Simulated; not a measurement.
# C on a two-dimensional sheet of ZnO of the honeycomb type: a line through an energy map

One line of a two-coordinate grid on C on a two-dimensional sheet of ZnO of the honeycomb type (2 atoms of substrate and one adsorbate in a 1 × 1 cell): height of C3 above the plane of Zn1 is varied, at position of C3 along the first surface vector, from above Zn1 = 1.09 Å.

Method: DFT PBE+D3(BJ), scalar-relativistic, plane waves, PAW.

3 further runs of the same task are left out: 3 set aside as unsound or not needed.

**1. The starting structure**

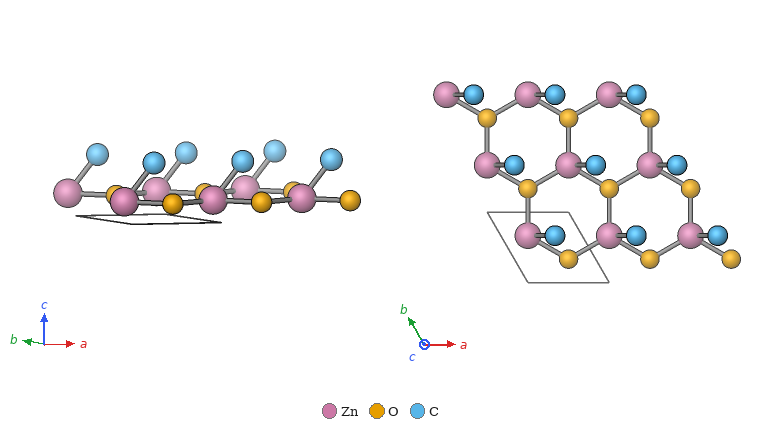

Start, viewed from the side (left, normal up) and from above (right); zinc pink, oxygen amber, carbon blue; 3×3 surface cells (two deep in side views), with atoms on the cell's edges repeated; the outline under the slab is one cell, and the vacuum is left out.

As a file:

```
Zn O C
1.0
     3.27185    0.00000    0.00000
    -1.63593    2.83351    0.00000
     0.00000    0.00000   17.00000
Zn O C
1 1 1
Direct
  0.33333 0.66667 0.23529
  0.66667 0.33333 0.23529
  0.66667 0.66667 0.31765
```

This is the geometry of the first run shown, built on a cell relaxed beforehand with the same method.

**2. What is varied**

Atoms count from 1 in the order of the input.

C is moved along a line over the surface and along the normal, above a rigid substrate.

The axes are (1) position of C3 along the first surface vector, from above Zn1: 6 values from 0.00 to 2.73 Å, periodic; (2) height of C3 above the plane of Zn1: 8 values from 0.67 to 3.73 Å.

Nothing else is relaxed. Points are written as (first, second).

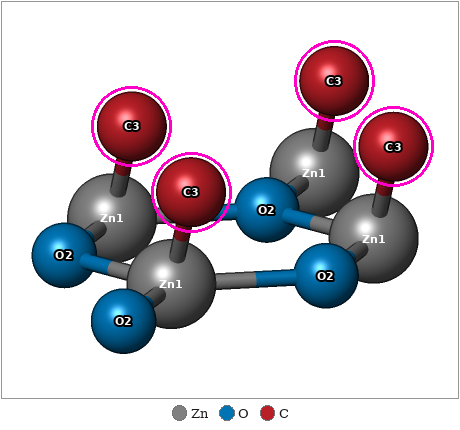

The geometry at (1.09 Å, 1.40 Å). Rings mark the moved atoms.

**3. Point (1.09 Å, 1.40 Å)**

The cell repeats along c, and a dipole correction in the vacuum removes the field between the copies.

File input.yaml:

```yaml
crystal:
  lattice:
    - [3.2718507662, 0.0, 0.0]
    - [-1.6359253831, 2.8335058809, 0.0]
    - [0.0, 0.0, 17.0]
  atoms:
    - { symbol: Zn, position: [0.3333333333, 0.6666666667, 0.2352941176] }
    - { symbol: O, position: [0.6666666667, 0.3333333333, 0.2352941176] }
    - { symbol: C, position: [0.6666666667, 0.6666666667, 0.3176470588], spin: 2.0 }
basis:
  ecutwfc: 420
kpoints:
  mp_grid: { grid: [9, 9, 1] }
hamiltonian:
  xc: pbe
  pseudopotentials: { kind: paw, paw: { folder: soft_1 } }
  dispersion: d3bj
scf:
  occupations: { method: gaussian, width: 0.05 }
output:
  forces: true
  eigenvalues: true
  populations: true
magnetization:
  spin_polarized: true
efield:
  axis: 3
  dipole_correction: true
  ramp_width: 0.04
```

Started as:

```console
$ dft run input.yaml --threads 1 --pin off --max-ram 3072MiB --backend cpu --events-out ev --progress --plain --runs-dir out
```

The log of the run (excerpt; [...] marks lines left out):

```text
Warning: RAYON_NUM_THREADS=1 ignored (pool sized by the plan → 1); use --threads N
[...]
Pseudopotentials: kind: paw
Pseudopotential: Zn, paw, valence charge 12, recommended cutoff 420 eV (normal), <dir>
Pseudopotential: O, paw, valence charge 6, recommended cutoff 420 eV (normal), <dir>
Pseudopotential: C, paw, valence charge 4, recommended cutoff 420 eV (normal), <dir>
Functional definition: PBE
[...]
Crystal: 3 atoms, lattice volume = 157.604 Å³
Basis set: ecut = 420 eV, 3153 PW (Γ), exchange–correlation on 48×48×240 points (8 copies of the dense FFT grid, shifted against one another)
Bands: 16, of which v1, the nominal top of the filled ones, is band 11 counted from 1 (10 counted from 0)
Symmetry: 1 space group operations
k-points: 41 of 81 (time reversal used)
[...]
Starting moments: Σ|m| = 2 μB on 1 of 3 sites
[...]
SCF iter   1: F=—  HF=-4131.870186 eV  |F-HF|=—  |Δ(HF+E_count)|=         —  Δρ=3.36e-2 (↑3.36e-2 ↓3.31e-2)  dr2=7.10e0  dr2_m=2.40e-1  M=1.905 μB ∫|m|=1.950 μB  β_m=0.30  ethr=3.10e-3  p=-0.000 e·Å  D=-1.22e-7 V/Å  ΔV_dip=0.00 eV  dr2_dipole=3.37e-1  V_vac-E_F(+/−)=6.23/6.23 eV  [...]
spin=Collinear: LDOS preconditioning applied to the charge; magnetization (m = ρ↑ − ρ↓) channel mixes plain (no charge-response kernel on spin).
[...]
spin-set hold released at iteration 9 (site moments contracting): the magnetisation degrees of freedom join the quasi-Newton model from the next iteration; the mixer history was flushed
[...]
SCF converged after 17 iterations
Magnetization: 1.5076 μB (11.7538 up, 10.2462 down)
Absolute magnetization: 1.5166 μB (∫|ρ↑−ρ↓|, with the PAW one-centre terms)
Spin contamination: 0.0223 ħ² per cell (⟨S²⟩ above its minimum at these occupations)
Per-site moments (μB) at R_I (Å): [(0.07770051647991218, 0.732050406129091), (0.10386178953048826, 0.7320504061275704), (0.6825401414074586, 0.7320504061275704)]
Free energy (F): -4130.251339 eV
[...]
E sigma→0 (E₀):  -4130.250747 eV
Entropy (-TS):   -0.001183 eV (-0.394 meV/atom)
Fermi energy:    -1.672398 eV
Dipole field:    D = -0.199136 V/Å  (p = -0.173442 e·Å, saw-weighted, corrected)
Work function:   Φ+ = 6.0357 eV   Φ− = 2.6504 eV
Levels:          The Fermi level and band energies are counted from a zero that moves with the ramp; work functions are not
[...]
--- Forces (eV/Å), atoms counted from 1 ---
  atom   1  Zn    -3.42696798     0.10238292    -1.77694926
  atom   2  O      0.22554879     1.05283451    -1.05195131
  atom   3  C      3.20142469    -1.15521853     2.82889681
[...]
--- Band table (eV; the first three rows and the last of 82) ---
  k-point 0 ↑: bands = ["-23.0156", "-13.3895", "-10.9219", "-10.8299", "-9.4870", "-9.2871", "-9.1639", "-6.4867", "-5.1102", "-4.9666", "-3.3605", "-1.2991", "-1.0059", "1.0110", "1.8749", "2.8023"]
[...]
--- Löwdin populations: 3 sites ---
  site symbol       q [e]    m [muB]
     0     Zn     10.4813     0.0259
     1      O      6.9227     0.1080
     2      C      4.3951     1.3472
  spilling = 0.009131 (of n_electrons = 22.000000)
```

Run time: 37 s. Hardware: 1 thread of Arm Neoverse V2, shared host; peak memory 0.46 GiB.

From the log: work function 6.04 eV (top face), 2.65 eV (bottom face); dipole along +c -0.173 e·Å per cell.

**4. Point (1.09 Å, 1.77 Å)**

Edit input.yaml of step 3 so:

```diff
@@ -8,3 +8,3 @@
     - { symbol: O, position: [0.6666666667, 0.3333333333, 0.2352941176] }
-    - { symbol: C, position: [0.6666666667, 0.6666666667, 0.3176470588], spin: 2.0 }
+    - { symbol: C, position: [0.6666666667, 0.6666666667, 0.3394117647], spin: 2.0 }
 basis:
```

Started as:

```console
$ dft run input.yaml --threads 1 --pin off --max-ram 3072MiB --backend cpu --events-out ev --progress --plain --runs-dir out
```

The log of the run (excerpt; [...] marks lines left out):

```text
[...]
SCF converged after 17 iterations
Magnetization: 1.7740 μB (11.8870 up, 10.1130 down)
Absolute magnetization: 1.7799 μB (∫|ρ↑−ρ↓|, with the PAW one-centre terms)
Spin contamination: 0.0110 ħ² per cell (⟨S²⟩ above its minimum at these occupations)
Per-site moments (μB) at R_I (Å): [(0.05403195762496733, 0.7792141171695787), (0.08994115700485936, 0.7792141171695787), (1.0058490644771996, 0.8575978445446405)]
Free energy (F): -4130.688594 eV
[...]
E sigma→0 (E₀):  -4130.688042 eV
Entropy (-TS):   -0.001104 eV (-0.368 meV/atom)
Fermi energy:    -1.768547 eV
Dipole field:    D = -0.156739 V/Å  (p = -0.136516 e·Å, saw-weighted, corrected)
Work function:   Φ+ = 5.7176 eV   Φ− = 3.0530 eV
Levels:          The Fermi level and band energies are counted from a zero that moves with the ramp; work functions are not
[...]
--- Forces (eV/Å), atoms counted from 1 ---
  atom   1  Zn    -0.70182171     0.08039457     0.52114907
  atom   2  O      0.03309393     0.52156675    -0.52707824
  atom   3  C      0.66873257    -0.60195948     0.00595212
[...]
--- Band table (eV; the first three rows and the last of 82) ---
  k-point 0 ↑: bands = ["-21.8944", "-12.6387", "-10.1151", "-10.0976", "-8.6194", "-8.5414", "-8.4657", "-6.2964", "-4.2136", "-4.1009", "-3.2473", "-1.2875", "-0.9060", "0.2869", "1.5023", "2.8555"]
[...]
--- Löwdin populations: 3 sites ---
  site symbol       q [e]    m [muB]
     0     Zn     10.5068     0.0240
     1      O      7.0446     0.0920
     2      C      4.2814     1.6382
  spilling = 0.007596 (of n_electrons = 22.000000)
```

Run time: 35 s. Hardware: 1 thread of Arm Neoverse V2, shared host; peak memory 0.46 GiB.

Read from this run: work function 5.72 eV (top face), 3.05 eV (bottom face); dipole along +c -0.137 e·Å per cell.

**5. The run at (1.09 Å, 2.13 Å)**

Edit input.yaml of step 4 so:

```diff
@@ -8,3 +8,3 @@
     - { symbol: O, position: [0.6666666667, 0.3333333333, 0.2352941176] }
-    - { symbol: C, position: [0.6666666667, 0.6666666667, 0.3394117647], spin: 2.0 }
+    - { symbol: C, position: [0.6666666667, 0.6666666667, 0.3605882353], spin: 2.0 }
 basis:
@@ -23,2 +23,6 @@
   populations: true
+  write_density: true
+  write_potential: true
+  elf: true
+  volumetric_format: npy
 magnetization:
```

Started as:

```console
$ dft run input.yaml --threads 1 --pin off --max-ram 3072MiB --backend cpu --events-out ev --progress --plain --runs-dir out
```

The log of the run (excerpt; [...] marks lines left out):

```text
[...]
WARN: The output density's exchange-correlation potential varies sharply where the density is thin. Do not read a vacuum level from v_tot or v_xc, or from such a field of the output density. On a cell that repeats whose density bears no net charge and no dipole along the vacuum's axis use [...]
SCF converged after 17 iterations
Magnetization: 1.7777 μB (11.8888 up, 10.1112 down)
Absolute magnetization: 1.7833 μB (∫|ρ↑−ρ↓|, with the PAW one-centre terms)
Spin contamination: 0.0112 ħ² per cell (⟨S²⟩ above its minimum at these occupations)
Per-site moments (μB) at R_I (Å): [(0.02885885803973125, 0.7792141171695787), (0.07065629508695363, 0.7792141171695787), (1.190637302647592, 0.9871035600170555)]
Free energy (F): -4130.556497 eV
[...]
E sigma→0 (E₀):  -4130.556321 eV
Entropy (-TS):   -0.000351 eV (-0.117 meV/atom)
Fermi energy:    -1.991148 eV
Dipole field:    D = -0.118035 V/Å  (p = -0.102805 e·Å, saw-weighted, corrected)
Work function:   Φ+ = 5.6092 eV   Φ− = 3.6026 eV
Levels:          The Fermi level and band energies are counted from a zero that moves with the ramp; work functions are not
[...]
--- Forces (eV/Å), atoms counted from 1 ---
  atom   1  Zn    -0.10595143     0.04753256     0.78301979
  atom   2  O      0.00488858     0.18705233    -0.33066648
  atom   3  C      0.10107309    -0.23459629    -0.45236522
[...]
--- Band table (eV; the first three rows and the last of 82) ---
  k-point 0 ↑: bands = ["-21.2899", "-12.4322", "-9.6959", "-9.6855", "-8.2048", "-8.1716", "-8.1512", "-6.2387", "-3.7079", "-3.6114", "-3.2604", "-1.4511", "-1.1085", "-0.3248", "1.6337", "2.8595"]
[...]
--- Löwdin populations: 3 sites ---
  site symbol       q [e]    m [muB]
     0     Zn     10.5237     0.0160
     1      O      7.1344     0.0733
     2      C      4.1836     1.6782
  spilling = 0.007195 (of n_electrons = 22.000000)
```

Run time: 38 s. Hardware: 1 thread of Arm Neoverse V2, shared host; peak memory 0.46 GiB.

This gives work function 5.61 eV (top face), 3.60 eV (bottom face); dipole along +c -0.103 e·Å per cell.

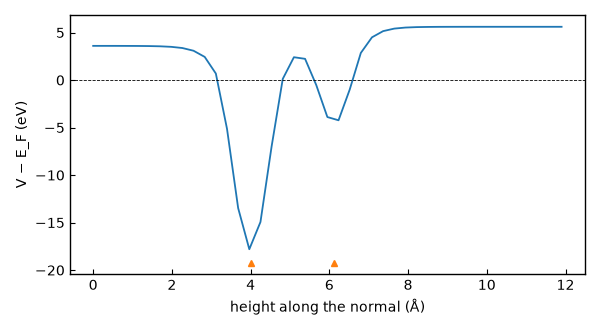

Plane-averaged electrostatic potential energy of an electron across the slab, counted from the Fermi level; triangles mark the atomic planes. The flat parts are the vacuum levels.

Site by site:

| atom | moment in the atom's sphere (μB) | Löwdin electrons |
| --- | --- | --- |
| Zn1 | 0.03 | 10.52 |
| O2 | 0.07 | 7.13 |
| C3 | 1.19 | 4.18 |

The Löwdin counts miss 0.16 of the 22 electrons, which the atomic orbitals do not span, so they are no charges.

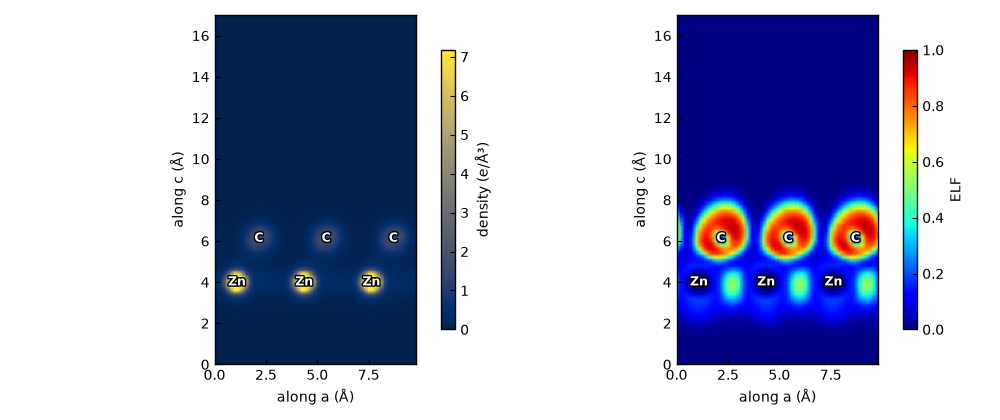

Density (left) and ELF (right) in a lattice plane of the grid's cell (edges 3.27 and 17.00 Å, at 0.667 of the third edge), which holds Zn and C. Only atoms in the plane are labelled; the density scale stops at 7.18 e/Å³. Both are smooth fields of the valence electrons: close to the nuclei they are not physical.

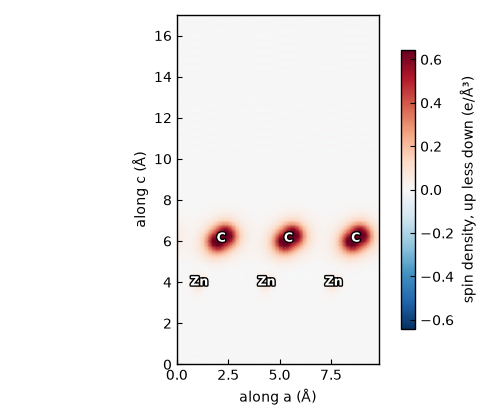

Spin density in a lattice plane of the grid's cell (edges 3.27 and 17.00 Å, at 0.667 of the third edge), which holds Zn and C.

Maxima of ELF outside the ion cores: 0.96 beside C, off the lines to its neighbours, 0.8 Å from C; 0.83 in the shell around O, 0.6 Å from O; 0.83 on the O–Zn line, 0.7 Å from O.

**6. Point (1.09 Å, 2.53 Å)**

Edit input.yaml of step 5 so:

```diff
@@ -8,3 +8,3 @@
     - { symbol: O, position: [0.6666666667, 0.3333333333, 0.2352941176] }
-    - { symbol: C, position: [0.6666666667, 0.6666666667, 0.3605882353], spin: 2.0 }
+    - { symbol: C, position: [0.6666666667, 0.6666666667, 0.3841176471], spin: 2.0 }
 basis:
@@ -23,6 +23,2 @@
   populations: true
-  write_density: true
-  write_potential: true
-  elf: true
-  volumetric_format: npy
 magnetization:
```

Started as:

```console
$ dft run input.yaml --threads 1 --pin off --max-ram 3072MiB --backend cpu --events-out ev --progress --plain --runs-dir out
```

The log of the run (excerpt; [...] marks lines left out):

```text
[...]
SCF converged after 16 iterations
Magnetization: 2.0000 μB (12.0000 up, 10.0000 down)
Absolute magnetization: 2.0102 μB (∫|ρ↑−ρ↓|, with the PAW one-centre terms)
Spin contamination: 0.0101 ħ² per cell (⟨S²⟩ above its minimum at these occupations)
Per-site moments (μB) at R_I (Å): [(0.014924832194269433, 0.7792141171695787), (0.07073735534852847, 0.7792141171695787), (1.5157985393904878, 1.1364614770582644)]
Free energy (F): -4130.446888 eV
[...]
E sigma→0 (E₀):  -4130.446258 eV
Entropy (-TS):   -0.001260 eV (-0.420 meV/atom)
Fermi energy:    -2.681989 eV
Dipole field:    D = -0.081496 V/Å  (p = -0.070981 e·Å, saw-weighted, corrected)
Work function:   Φ+ = 6.0238 eV   Φ− = 4.6384 eV
Levels:          The Fermi level and band energies are counted from a zero that moves with the ramp; work functions are not
[...]
--- Forces (eV/Å), atoms counted from 1 ---
  atom   1  Zn     0.01945301     0.03068688     0.49412428
  atom   2  O      0.06343401    -0.03837605    -0.30699497
  atom   3  C     -0.08288926     0.00769484    -0.18715896
[...]
--- Band table (eV; the first three rows and the last of 82) ---
  k-point 0 ↑: bands = ["-20.8344", "-12.6951", "-9.3654", "-9.3629", "-7.9470", "-7.9086", "-7.9053", "-6.0418", "-3.6645", "-3.2281", "-3.2140", "-1.8649", "-1.7103", "-0.6498", "1.8239", "2.7534"]
[...]
--- Löwdin populations: 3 sites ---
  site symbol       q [e]    m [muB]
     0     Zn     10.5303     0.0072
     1      O      7.2076     0.0733
     2      C      4.1005     1.9160
  spilling = 0.007348 (of n_electrons = 22.000000)
```

Wall time 31 s (1 thread of Arm Neoverse V2, shared host); peak memory 0.46 GiB.

From the log: work function 6.02 eV (top face), 4.64 eV (bottom face); dipole along +c -0.071 e·Å per cell.

**7. The run at (1.09 Å, 3.03 Å)**

Edit input.yaml of step 6 so:

```diff
@@ -8,3 +8,3 @@
     - { symbol: O, position: [0.6666666667, 0.3333333333, 0.2352941176] }
-    - { symbol: C, position: [0.6666666667, 0.6666666667, 0.3841176471], spin: 2.0 }
+    - { symbol: C, position: [0.6666666667, 0.6666666667, 0.4135294118], spin: 2.0 }
 basis:
```

Started as:

```console
$ dft run input.yaml --threads 1 --pin off --max-ram 3072MiB --backend cpu --events-out ev --progress --plain --runs-dir out
```

The log of the run (excerpt; [...] marks lines left out):

```text
Warning: RAYON_NUM_THREADS=1 ignored (pool sized by the plan → 1); use --threads N
[...]
Pseudopotentials: kind: paw
Pseudopotential: Zn, paw, valence charge 12, recommended cutoff 420 eV (normal), <dir>
Pseudopotential: O, paw, valence charge 6, recommended cutoff 420 eV (normal), <dir>
Pseudopotential: C, paw, valence charge 4, recommended cutoff 420 eV (normal), <dir>
Functional definition: PBE
[...]
Crystal: 3 atoms, lattice volume = 157.604 Å³
Basis set: ecut = 420 eV, 3153 PW (Γ), exchange–correlation on 48×48×240 points (8 copies of the dense FFT grid, shifted against one another)
Bands: 16, of which v1, the nominal top of the filled ones, is band 11 counted from 1 (10 counted from 0)
Symmetry: 1 space group operations
k-points: 41 of 81 (time reversal used)
[...]
Starting moments: Σ|m| = 2 μB on 1 of 3 sites
[...]
E sigma→0 (E₀):  -4130.378183 eV
Entropy (-TS):   -0.001252 eV (-0.417 meV/atom)
Fermi energy:    -3.039263 eV
Dipole field:    D = -0.061045 V/Å  (p = -0.053169 e·Å, saw-weighted, corrected)
Work function:   Φ+ = 6.2289 eV   Φ− = 5.1911 eV
Levels:          The Fermi level and band energies are counted from a zero that moves with the ramp; work functions are not
[...]
--- Forces (eV/Å), atoms counted from 1 ---
  atom   1  Zn     0.01462213     0.00853160     0.29019919
  atom   2  O      0.02851358    -0.03956502    -0.19239483
  atom   3  C     -0.04313732     0.03103418    -0.09781825
[...]
--- Band table (eV; the first three rows and the last of 82) ---
  k-point 0 ↑: bands = ["-20.6147", "-12.8226", "-9.2439", "-9.2436", "-7.8486", "-7.8127", "-7.8125", "-5.7755", "-3.9786", "-3.0664", "-3.0652", "-2.0155", "-1.9781", "-0.9131", "1.8906", "2.6148"]
[...]
--- Löwdin populations: 3 sites ---
  site symbol       q [e]    m [muB]
     0     Zn     10.5299     0.0040
     1      O      7.2497     0.0589
     2      C      4.0518     1.9771
  spilling = 0.007667 (of n_electrons = 22.000000)
```

It took 33 s on 1 thread of Arm Neoverse V2, shared host; peak memory 0.46 GiB.

From the log: work function 6.23 eV (top face), 5.19 eV (bottom face); dipole along +c -0.053 e·Å per cell.

**8. Grid point (1.09 Å, 3.73 Å)**

Edit input.yaml of step 7 so:

```diff
@@ -8,3 +8,3 @@
     - { symbol: O, position: [0.6666666667, 0.3333333333, 0.2352941176] }
-    - { symbol: C, position: [0.6666666667, 0.6666666667, 0.4135294118], spin: 2.0 }
+    - { symbol: C, position: [0.6666666667, 0.6666666667, 0.4547058824], spin: 2.0 }
 basis:
```

Started as:

```console
$ dft run input.yaml --threads 1 --pin off --max-ram 3072MiB --backend cpu --events-out ev --progress --plain --runs-dir out
```

The log of the run (excerpt; [...] marks lines left out):

```text
Warning: RAYON_NUM_THREADS=1 ignored (pool sized by the plan → 1); use --threads N
[...]
Pseudopotentials: kind: paw
Pseudopotential: Zn, paw, valence charge 12, recommended cutoff 420 eV (normal), <dir>
Pseudopotential: O, paw, valence charge 6, recommended cutoff 420 eV (normal), <dir>
Pseudopotential: C, paw, valence charge 4, recommended cutoff 420 eV (normal), <dir>
Functional definition: PBE
[...]
Crystal: 3 atoms, lattice volume = 157.604 Å³
Basis set: ecut = 420 eV, 3153 PW (Γ), exchange–correlation on 48×48×240 points (8 copies of the dense FFT grid, shifted against one another)
Bands: 16, of which v1, the nominal top of the filled ones, is band 11 counted from 1 (10 counted from 0)
Symmetry: 1 space group operations
k-points: 41 of 81 (time reversal used)
[...]
Starting moments: Σ|m| = 2 μB on 1 of 3 sites
[...]
E sigma→0 (E₀):  -4130.317569 eV
Entropy (-TS):   -0.001425 eV (-0.475 meV/atom)
Fermi energy:    -3.031393 eV
Dipole field:    D = -0.059371 V/Å  (p = -0.051711 e·Å, saw-weighted, corrected)
Work function:   Φ+ = 6.2088 eV   Φ− = 5.1996 eV
Levels:          The Fermi level and band energies are counted from a zero that moves with the ramp; work functions are not
[...]
--- Forces (eV/Å), atoms counted from 1 ---
  atom   1  Zn     0.00402333     0.00113434     0.16659623
  atom   2  O      0.00411772    -0.00647300    -0.09526826
  atom   3  C     -0.00814108     0.00533869    -0.07127236
[...]
--- Band table (eV; the first three rows and the last of 82) ---
  k-point 0 ↑: bands = ["-20.5646", "-12.7880", "-9.2304", "-9.2304", "-7.8429", "-7.8139", "-7.8137", "-5.6029", "-4.1091", "-3.0343", "-3.0342", "-1.9933", "-1.9870", "-1.1508", "1.7984", "2.5552"]
[...]
--- Löwdin populations: 3 sites ---
  site symbol       q [e]    m [muB]
     0     Zn     10.5288     0.0009
     1      O      7.2696     0.0157
     2      C      4.0280     2.0143
  spilling = 0.007887 (of n_electrons = 22.000000)
```

Run time: 34 s. Hardware: 1 thread of Arm Neoverse V2, shared host; peak memory 0.46 GiB.

Read from this run: work function 6.21 eV (top face), 5.20 eV (bottom face); dipole along +c -0.052 e·Å per cell.

**9. What came out**

```
height of C3 above the plane of Zn1 (Å)  step  energy (eV)  slope (eV per Å)  magnetic moment (μB per cell)  dipole moment (e·Å)
                                   1.40     3         0.44             −2.83                           1.51               −0.173
                                   1.77     4         0.00             −0.01                           1.77               −0.137
                                   2.13     5         0.13              0.45                           1.78               −0.103
                                   2.53     6         0.24              0.19                           2.00               −0.071
                                   3.03     7         0.31              0.10                           2.04               −0.053
                                   3.73     8         0.37              0.07                           2.03               −0.052
```

Energies count from the lowest point of the line. Slopes come from the forces (and the stress, where the cell changes), not from differences of energies.

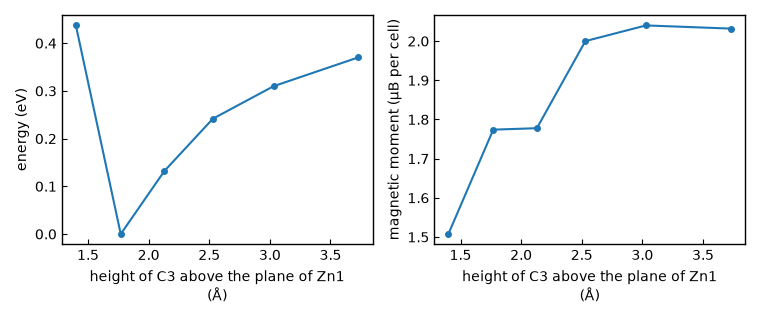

Energy and magnetic moment along the line.

What this shows: Along the line the energy is lowest at 1.77 Å. Energies and slopes round the minimum, fitted together, put the minimum at 1.772 Å, with a curvature of about 3.9 eV per Å². The highest point computed, at 1.40 Å, lies 0.44 eV above the lowest. This is one cut through a surface in two coordinates; the map's lowest point lies off it. Between some neighbouring points the energy changes steeply, from close contacts of the rigid frames or a change of state; the map doesn't tell which. The host is rigid and the atom is kept to this plane, so wells and barriers of the map are not those of diffusion. The gap on the mesh closes on part of the grid.
